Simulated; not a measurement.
**Cs3In (built on the sites of a database entry of Cs3Bi): phonon inputs changed**

Which inputs matter for the phonons of Cs3In (built on the sites of a database entry of Cs3Bi), and which break the run?

Calculated with an electronic-structure code; DFT PBEsol, scalar-relativistic, plane waves, PAW.

The structure was built from a prototype and need not be the compound's stable phase.

## Step 1: The starting structure

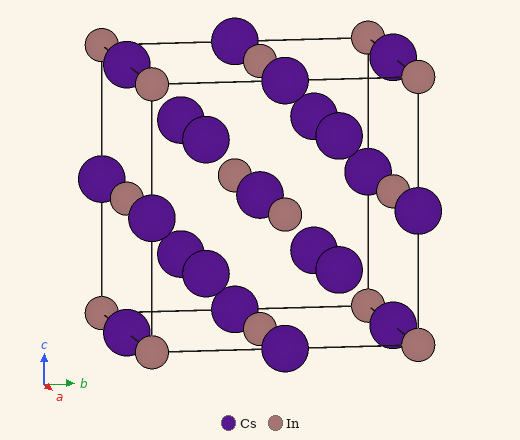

Start, viewed slightly off an axis; caesium purple, indium brown. This picture shows the conventional cell, with its axes. Some periodic images of atoms are drawn too.

## Step 2: Modes at Γ

The cell comes from relaxations at this level that are not shown. The zone centre comes first: it holds the modes that light can see, as far as symmetry allows. No field response is asked, since the mesh shows no gap.

File input.yaml:

```yaml
crystal:
  lattice:
    - [0.0, 4.8073841754, 4.8073841754]
    - [4.8073841754, 0.0, 4.8073841754]
    - [4.8073841754, 4.8073841754, 0.0]
  atoms:
    - { symbol: Cs, position: [0.25, 0.25, 0.25] }
    - { symbol: Cs, position: [0.75, 0.75, 0.75] }
    - { symbol: Cs, position: [0.5, 0.5, 0.5] }
    - { symbol: In, position: [0.0, 0.0, 0.0] }
kpoints:
  mp_grid: { grid: [8, 8, 8] }
hamiltonian:
  xc: pbesol
scf:
  occupations: { method: methfessel_paxton, width: 0.2 }
output:
  eigenvalues: true
phonons:
  method: dfpt
```

Run with:

```bash
> dft run input.yaml --threads 8 --pin off --max-ram 14336MiB --backend cpu --events-out ev --progress --plain --runs-dir out
```

Numbers of over 12 decimals in the logs are rounded to 6 here.

What it wrote:

```text
zone centre: on kpoints.mp_grid the ground state, and the responses unless they are solved on pairs of k-points, stand on 59 of the mesh's 512 k-points, reduced under 8 symmetry operations, with k and −k counted as one. Each operation leaves every solved displacement unchanged or reverses it
Engine: dft, x86_64-unknown-linux-gnu
Pseudopotentials: kind: paw
Pseudopotential: Cs, paw, valence charge 9, recommended cutoff 420 eV (normal), Cs.paw
Pseudopotential: In, paw, valence charge 13, recommended cutoff 420 eV (normal), In.paw
Functional definition: PBEsol
  exchange = pbesol_x
  correlation = pbesol_c
Crystal: 4 atoms, lattice volume = 222.206 Å³
Basis set: ecut = 420 eV, 4285 PW (Γ), exchange–correlation on 96×96×96 points (8 copies of the dense FFT grid, shifted against one another)
Bands: 24, of which v1, the nominal top of the filled ones, is band 20 counted from 1 (19 counted from 0)
Symmetry: 48 space group operations
k-points: 59 of 512 (irreducible under 8 space group operations, time reversal used)
Non-local potential: Cs, projectors of the file, l = 0: 3, l = 1: 2, l = 2: 2, l = 3: 2
Non-local potential: In, projectors of the file, l = 0: 2, l = 1: 2, l = 2: 2, l = 3: 2
PAW form: soft (Blöchl's): semilocal exchange-correlation on the pseudo side does not see the compensation charge
PAW frozen core: Cs, regenerated for the run's functional, and the local potential with it (the file was generated under x = pbe(κ = 0.804, μ = 0.219515), c = pbe(β = 0.066725))
PAW frozen core: In, regenerated for the run's functional, and the local potential with it (the file was generated under x = pbe(κ = 0.804, μ = 0.219515), c = pbe(β = 0.066725))
PAW one-centre angular grid: Cs, 194 points (default); XC on 64 Gauss nodes
PAW one-centre angular grid: In, 590 points (default); XC on 64 Gauss nodes
Initial density: superposition of atomic densities (neutral atoms: chi_scale 0, normalization atom), corrected by the library's trained network
Initial wavefunctions: pseudopotential atomic-orbital guess
Functional: x = pbesol(κ = 0.804, μ = 0.123457), c = pbesol(β = 0.046)
SCF iter   1: F=—  HF=-22282.370106 eV  |F-HF|=—  |Δ(HF+E_count)|=         —  Δρ=2.24e-3  dr2=1.41e-2  ethr=1.77e-3  ⟨swp⟩=10.3  Hψ=15257  notcnv=0
automatic band count: the SCF goes on with 28 bands, as 24 were too few: they end inside the smearing window of the response
preconditioner: auto → Kerker (q_TF=auto, 2.050 Å⁻¹)  [metal: Δε(μ)=0.004 eV  Ē_g=11.669 eV  σ=0.200 eV  W_gap=0.02  n_scr=26 (ndim 8)  ℏωp=14.5 eV  f_vac=0.000  D(μ)=8.35/eV (n_scr^D=58)]
SCF iter   2: F=—  HF=-22282.369478 eV  |F-HF|=—  |Δ(HF+E_count)|=   6.29e-4  S|Δr|=    0.00e0  Δρ=1.05e-3  dr2=5.37e-3  ethr=3.52e-5  ⟨swp⟩=2.1  Hψ=2931  notcnv=0
SCF iter   3: F=—  HF=-22282.369332 eV  |F-HF|=—  |Δ(HF+E_count)|=   1.45e-4  S|Δr|=    0.00e0  Δρ=3.15e-4  dr2=8.48e-4  ethr=1.34e-5  ⟨swp⟩=2.0  Hψ=1758  notcnv=0
SCF iter   4: F=—  HF=-22282.369297 eV  |F-HF|=—  |Δ(HF+E_count)|=   3.54e-5  S|Δr|=    0.00e0  Δρ=6.51e-5  dr2=2.25e-5  ethr=2.12e-6  ⟨swp⟩=2.0  Hψ=1793  notcnv=0
SCF iter   5: F=—  HF=-22282.369297 eV  |F-HF|=—  |Δ(HF+E_count)|=   3.11e-9  S|Δr|=    0.00e0  Δρ=2.71e-5  dr2=2.32e-6  ethr=5.63e-8  ⟨swp⟩=2.3  Hψ=2817  notcnv=0
SCF iter   6: F=—  HF=-22282.369246 eV  |F-HF|=—  |Δ(HF+E_count)|=   5.09e-5  S|Δr|=    0.00e0  Δρ=8.23e-6  dr2=2.66e-7  ethr=5.80e-9  ⟨swp⟩=2.0  Hψ=2612  notcnv=0
SCF iter   7: F=—  HF=-22282.369246 eV  |F-HF|=—  |Δ(HF+E_count)|=   4.79e-9  S|Δr|=    0.00e0  Δρ=1.64e-6  dr2=1.99e-8  ethr=6.64e-10  ⟨swp⟩=2.0  Hψ=2642  notcnv=0
SCF iter   8: F=—  HF=-22282.369246 eV  |F-HF|=—  |Δ(HF+E_count)|=  9.71e-10  S|Δr|=    0.00e0  Δρ=6.14e-7  dr2=3.08e-9  ethr=4.98e-11  ⟨swp⟩=2.0  Hψ=2297  notcnv=0
SCF iter   9: F=—  HF=-22282.369246 eV  |F-HF|=—  |Δ(HF+E_count)|=   1.08e-9  S|Δr|=    0.00e0  Δρ=2.24e-7  dr2=1.81e-10  ethr=7.70e-12  ⟨swp⟩=2.5  Hψ=2838  notcnv=0
SCF iter  10: F=-22282.369246 eV  HF=-22282.369246 eV  |F-HF|=7.28e-12  |Δ(HF+E_count)|=  1.09e-11  S|Δr|=    0.00e0  Δρ=4.86e-8  dr2=6.97e-12  ethr=1.00e-12  ⟨swp⟩=11.0  Hψ=10285  notcnv=0
SCF 1 converged in 10 iterations: F = -22282.369246 eV  dr2 = 6.97e-12
  greatest PAW one-centre occupation: 0.981 electrons in one spin orbital (limit 2), on the In atom at site 3 (counted from 0), in its partial waves of l = 2
DFPT response loops at Γ: preconditioner auto → Kerker (q_TF=auto, 2.050 Å⁻¹) (partly filled bands, converged f_vac=0.000); β = 1.00, the filter's whole step (`scf.mixing.beta` (0.50) is not read by the response loops under this deck's `scf.mixing.preconditioner`; to damp them name `kerker` or `kerker_dos`, under which they read `scf.mixing.beta`, and type it under 1.00, their step now; both keys bind the ground state too); Broyden in place of MSR1
SCF converged after 10 iterations
Stability not checked: this state was not tested for a lower state beside it, because cold or Methfessel-Paxton smearing, or corrected tetrahedra, fill the levels in a way that the test cannot read (fill_not_monotonic; see scf.lower_state_search)
Free energy (F): -22282.369246 eV
Harris-Foulkes:  -22282.369246 eV  (|F-HF|=7.28e-12)
Internal energy: -22282.343342 eV  (E = F + TS)
E sigma→0 (E₀):  -22282.362770 eV
Entropy (-TS):   -0.025904 eV (-6.476 meV/atom)
Fermi energy:    5.420560 eV
--- Per-component energies (eV) ---
  E_band       = -259.290439
  E_kinetic    = 667.323334
  E_local      = -2324.618363  (includes V_loc(G=0)·N_el)
  E_nonlocal   = 461.055295
  E_hartree    = 888.568411
  E_xc         = -730.073930
  E_vxc        = -476.242616  (∫ρ·V_xc dr)
  E_paw        = -19032.002872  (= ΣΔE_a)
  E_vpaw       = -363.944902  (= ΣTr[D̂ρ^β])
  E_aug_tail   = 0.000021  (compensation charges beyond the density's cutoff)
  E_ewald      = -2213.263621
  E_core_change = 0.668383  (= ΣΔE_core)
  E_smearing   = -0.025904  (= −TS)
  E_closure    = -0.000000  (closes the sum)
  Σ components = -22282.369246   (vs F -22282.369246, Δ=0.00e0)
--- Band table (eV; the first three rows and the last of 59) ---
  k-point 0: bands = [... 16 lower, -4.3746, 0.5866, 5.4347, 5.4347, 5.4347, 5.8444, 6.1403, 6.1403, ... 4 higher]
  k-point 1: bands = [... 16 lower, -4.3783, 0.6382, 5.0301, 5.3787, 5.3787, 6.3326, 6.3326, 6.4424, ... 4 higher]
  k-point 2: bands = [... 16 lower, -4.3875, 0.7553, 4.7214, 5.3170, 5.3170, 6.7647, 6.7647, 7.1593, ... 4 higher]
  k-point 58: bands = [... 16 lower, -4.4332, 0.9317, 5.0300, 5.0300, 5.6042, 6.2811, 7.0963, 7.0963, ... 4 higher]
--- Phonons (Γ-DFPT): 3 representative perturbations + reference, on 59 of 512 k-points (Σ response iterations 9) ---
  k mesh reduced under 8 symmetry operations, with k and −k counted as one. Each operation leaves every solved displacement unchanged or reverses it
  ASR residual: 3.792e-4 → 0.000e0 eV/Å²; symmetrization residual: 1.906e-4 eV/Å²
  ASR residual per site (eV/Å²): 1.51e-4 1.51e-4 7.03e-6 3.79e-4
  Γ frequencies (cm⁻¹): 0.00 0.00 0.00 34.38 34.38 34.38 45.85 45.85 45.85 53.28 53.28 53.28
  non-analytic LO–TO correction: not included (Born effective charges unavailable; polar crystals: no LO–TO splitting at Γ)
```

The job ended after 16 s (8 threads of AMD EPYC 9B14 (Zen 4), shared host; peak memory 2 GiB; 1.8 min of CPU time).

Numbers from this step:

| Item | Value |
| --- | --- |
| volume per atom | 55.55 Å³ |
| gap on the k-mesh | 0 eV |
| sum-rule residual before enforcement | 3.79e-4 eV/Å² |
| point group | m-3m |
| highest optical mode at the zone centre (no LO-TO term) | 53.28 cm⁻¹ |
| lowest optical zone-centre mode | 34.38 cm⁻¹ |

Patterns of degenerate modes are one choice out of their space. The modes at Γ (shares of kinetic energy by element, %):

| mode | frequency (cm⁻¹) | symmetry | Cs % | In % |
| --- | --- | --- | --- | --- |
| 1 | 0.0 | acoustic | 78 | 22 |
| 2 | 0.0 | acoustic | 78 | 22 |
| 3 | 0.0 | acoustic | 78 | 22 |
| 4 | 34.4 | T1u | 38 | 62 |
| 5 | 34.4 | T1u | 38 | 62 |
| 6 | 34.4 | T1u | 38 | 62 |
| 7 | 45.9 | T2g | 100 | 0 |
| 8 | 45.9 | T2g | 100 | 0 |
| 9 | 45.9 | T2g | 100 | 0 |
| 10 | 53.3 | T1u | 84 | 16 |
| 11 | 53.3 | T1u | 84 | 16 |
| 12 | 53.3 | T1u | 84 | 16 |

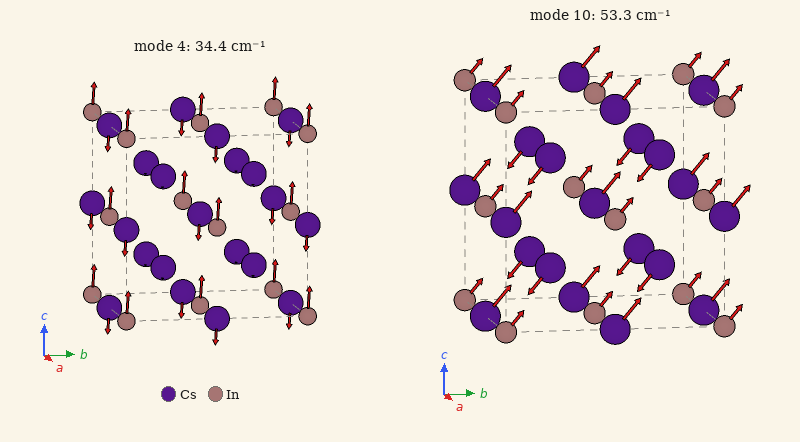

Displacement patterns of modes 4 and 10 at Γ; arrows are exaggerated. Some periodic images of atoms are drawn too.

Before it was imposed, the acoustic sum rule was missed by 3.8e-4 eV/Å². Small misses are needed for a sound result but don't prove that mesh and cutoff are converged. The lowest optical mode is real, 34.4 cm⁻¹.

## Step 3: Phonons on a q mesh

Stability and thermal properties need the whole zone. Linear response on a 2×2×2 q mesh gives force constants as far as a supercell of that size would.

input.yaml, as its differences from that of step 2:

```diff
@@ -20 +20,8 @@
   method: dfpt
+  qmesh: [2, 2, 2]
+  temperatures: { t_max: 1000, t_step: 50 }
+  qpath:
+    path:
+      - [[0.0, 0.0, 0.0], [0.5, 0.0, 0.5], [0.625, 0.25, 0.625]]
+      - [[0.375, 0.375, 0.75], [0.0, 0.0, 0.0], [0.5, 0.5, 0.5], [0.5, 0.25, 0.75], [0.5, 0.0, 0.5]]
+    npoints: 10
```

What it wrote:

```text
Warning: phonons: the dynamical matrix that this run interpolates holds no multipole term above the dipole-dipole one, and a site of this crystal is no centre of inversion, so its interpolated transverse optical and acoustic branches and sound speeds can stay off near Gamma, and the density of states and the thermodynamics with them. What a run solves at a wave vector of phonons.qpoints, Gamma apart, where the deck admits one, is free of this, and under fd what a larger phonons.supercell samples
[...]
Crystal: 4 atoms, lattice volume = 222.206 Å³
Basis set: ecut = 420 eV, 4285 PW (Γ), exchange–correlation on 96×96×96 points (8 copies of the dense FFT grid, shifted against one another)
Bands: 24, of which v1, the nominal top of the filled ones, is band 20 counted from 1 (19 counted from 0)
Symmetry: 48 space group operations
k-points: 29 of 512
[...]
SCF iter   1: F=—  HF=-22282.370125 eV  |F-HF|=—  |Δ(HF+E_count)|=         —  Δρ=2.25e-3  dr2=1.43e-2  ethr=1.77e-3  ⟨swp⟩=10.4  Hψ=7527  notcnv=0
[...]
SCF iter  10: F=-22282.369246 eV  HF=-22282.369246 eV  |F-HF|=1.09e-11  |Δ(HF+E_count)|=  4.00e-11  S|Δr|=    0.00e0  Δρ=4.65e-8  dr2=6.29e-12  ethr=1.00e-12  ⟨swp⟩=10.9  Hψ=4977  notcnv=0
SCF 1 converged in 10 iterations: F = -22282.369246 eV  dr2 = 6.29e-12
[...]
iter 1 solved again at ethr=8.54e-7 eV; its pass at ethr=3.10e-3 eV (dr2=3.42e-4 eV) is discarded
SCF iter   1: F=—  HF=-22282.369299 eV  |F-HF|=—  |Δ(HF+E_count)|=         —  Δρ=4.21e-7  dr2=2.62e-10  ethr=8.54e-7  ⟨swp⟩=4.3  Hψ=5462  notcnv=0
eigensolver tolerance schedule: the retry pair's looser diagonalisation over-reported the residual by 1303356.35 of it (diagonalisation noise at an unbounded share of the residual, at the tolerance the schedule requests for it); recorded, not acted on — ethr = c·dr2/N_el stays at c = 1.0e-1
[...]
SCF iter   2: F=—  HF=-22282.369246 eV  |F-HF|=—  |Δ(HF+E_count)|=   5.29e-5  S|Δr|=    0.00e0  Δρ=2.30e-7  dr2=6.52e-11  ethr=1.00e-12  ⟨swp⟩=4.7  Hψ=2377  notcnv=0
[...]
SCF iter   4: F=-22282.369246 eV  HF=-22282.369246 eV  |F-HF|=7.28e-12  |Δ(HF+E_count)|=    0.00e0  S|Δr|=    0.00e0  Δρ=6.16e-8  dr2=5.49e-12  ethr=1.00e-12  ⟨swp⟩=2.0  Hψ=1911  notcnv=0
SCF 2 converged in 4 iterations: F = -22282.369246 eV  dr2 = 5.49e-12
phonons: the bands overlap, so this run is a metal and interpolates without the dipole-dipole term. If the crystal is really an insulator or semiconductor, its LO-TO splitting is missing
NSCF: frozen V_eff on 29 k-points
[...]
DFPT response loops at q = (0, 0, 0) (fractional): preconditioner auto → Kerker (q_TF=auto, 2.050 Å⁻¹) (partly filled bands, converged f_vac=0.000); β = 1.00, the filter's whole step (`scf.mixing.beta` (0.50) is not read by the response loops under this deck's `scf.mixing.preconditioner`; to damp them name `kerker` or `kerker_dos`, under which they read `scf.mixing.beta`, and type it under 1.00, their step now; both keys bind the ground state too); Broyden in place of MSR1
[...]
SCF converged after 10 iterations
[...]
Free energy (F): -22282.369246 eV
[...]
Internal energy: -22282.343342 eV  (E = F + TS)
E sigma→0 (E₀):  -22282.362770 eV
Entropy (-TS):   -0.025904 eV (-6.476 meV/atom)
Fermi energy:    5.420560 eV
[...]
--- Band table (eV; the first three rows and the last of 29) ---
  k-point 0: bands = [... 16 lower, -4.3746, 0.5866, 5.4347, 5.4347, 5.4347, 5.8444, 6.1403, 6.1403, ... 4 higher]
  k-point 1: bands = [... 16 lower, -4.3783, 0.6382, 5.0301, 5.3787, 5.3787, 6.3326, 6.3326, 6.4424, ... 4 higher]
  k-point 2: bands = [... 16 lower, -4.3875, 0.7553, 4.7214, 5.3170, 5.3170, 6.7647, 6.7647, 7.1593, ... 4 higher]
  k-point 28: bands = [... 16 lower, -4.4333, 0.9317, 5.0300, 5.0300, 5.6042, 6.2811, 7.0963, 7.0963, ... 4 higher]
--- Phonons (Γ-DFPT): 3 representative perturbations + reference (Σ response iterations 9) ---
  ASR residual: 3.784e-4 → 0.000e0 eV/Å²; symmetrization residual: 1.900e-4 eV/Å²
  ASR residual per site (eV/Å²): 1.57e-4 1.57e-4 2.07e-5 3.78e-4
[...]
--- Phonons (arbitrary-q DFPT): 3 irreducible q on the 2×2×2 mesh ---
  q = [0.0000, 0.0000, 0.0000] (star 1, of the zone-centre solve; hermiticity 4.50e-4, symmetrization 1.18e-11): -0.00 -0.00 -0.00 34.38 34.38 34.38 45.85 45.85 45.85 53.28 53.28 53.28
  q = [0.0000, 0.0000, -0.5000] (star 4, 3 solved perturbations on 150 of 512 k-point pairs; hermiticity 4.57e-5, symmetrization 3.61e-11): 12.24 12.24 21.17 25.72 25.72 35.80 44.63 44.88 44.88 46.33 51.43 51.43
  q = [0.0000, -0.5000, -0.5000] (star 3, 6 solved perturbations in 462 linear systems a pass and spin channel, the states on 95 of 512 k-point pairs; hermiticity 2.47e-4, symmetrization 4.51e-12): -6.06 -6.06 30.53 31.46 31.46 31.70 36.81 36.81 43.59 50.08 58.82 58.82
  sum rule: each row above includes the acoustic sum rule's correction from the zone centre's row sums; it moved no ω² by more than (0.95 cm⁻¹)²
  mesh force constants: q→R imaginary residual 2.43e-17; ASR residual 3.784e-4 → 0.000e0 eV/Å²; symmetrization residual 7.772e-16 eV/Å²
  interpolated dispersion: 62 rows × 12 modes
  density of states and harmonic sums: on the 12×12×12 q-mesh, interpolated from the force constants of a 2×2×2 supercell (no non-analytic term)
  largest difference from the sums on the solved wave vectors: F 3.12e-1 eV, S 3.74e-4 and C_V 6.24e-5 eV/K
  zero-point energy: 0.025733 eV/cell   skipped modes (ω ≤ 0): 31, of them read as no rigid motion or as one in doubt: 28 (3.993e-1 modes/cell left out, lowest -8.05 cm⁻¹)   left out of the sums: 3.34e-2 of the cell's modes: C_V's classical limit lies that fraction below 3 k_B per atom; for a crystal, a wire or a layer, F and S can be off by more, and a phonons.interpolated_qmesh denser along its periods is the remedy for the sampling
```

Elapsed: 74 s, on 8 threads; peak memory 2.9 GiB; 8.9 min of CPU time.

Numbers from this step:

| Quantity | Value |
| --- | --- |
| sum-rule residual before enforcement | 3.78e-4 eV/Å² |
| lowest frequency on the path | -8.133 cm⁻¹ |
| highest frequency on the path or at a solved wavevector | 58.82 cm⁻¹ |
| lowest mode on the q mesh (acoustic modes at Γ apart) | -6.06 cm⁻¹ |

Frequencies (cm⁻¹) solved at each irreducible wavevector; negative means imaginary. Frequencies by wavevector, by row:

| q in reciprocal lattice units | star | mode 1 | mode 2 | mode 3 | mode 4 | mode 10 | mode 11 | mode 12 |
| --- | --- | --- | --- | --- | --- | --- | --- | --- |
| 0 0 0 | 1 | 0 | 0 | 0 | 34.4 | 53.3 | 53.3 | 53.3 |
| 0 0 -0.5 | 4 | 12.2 | 12.2 | 21.2 | 25.7 | 46.3 | 51.4 | 51.4 |
| 0 -0.5 -0.5 | 3 | -6.1 | -6.1 | 30.5 | 31.5 | 50.1 | 58.8 | 58.8 |

Symmetry leaves 3 wavevectors to solve. The lowest mode among them, the acoustic zeros apart, lies at q = (0, -0.5, -0.5) and is slightly imaginary, 6.1i cm⁻¹, too near zero to call.

(Part 1 of 2 ends here.)

[Logs are printed without paths, hosts, clocks, repeated set-up lines and the standing remarks that a program may print on its own settings, such as how far it seeks lower states.]

[Hosts, paths, dates, database ids (printed as entryN), source tags and the programs' standing remarks are cut or masked in the printed files.]
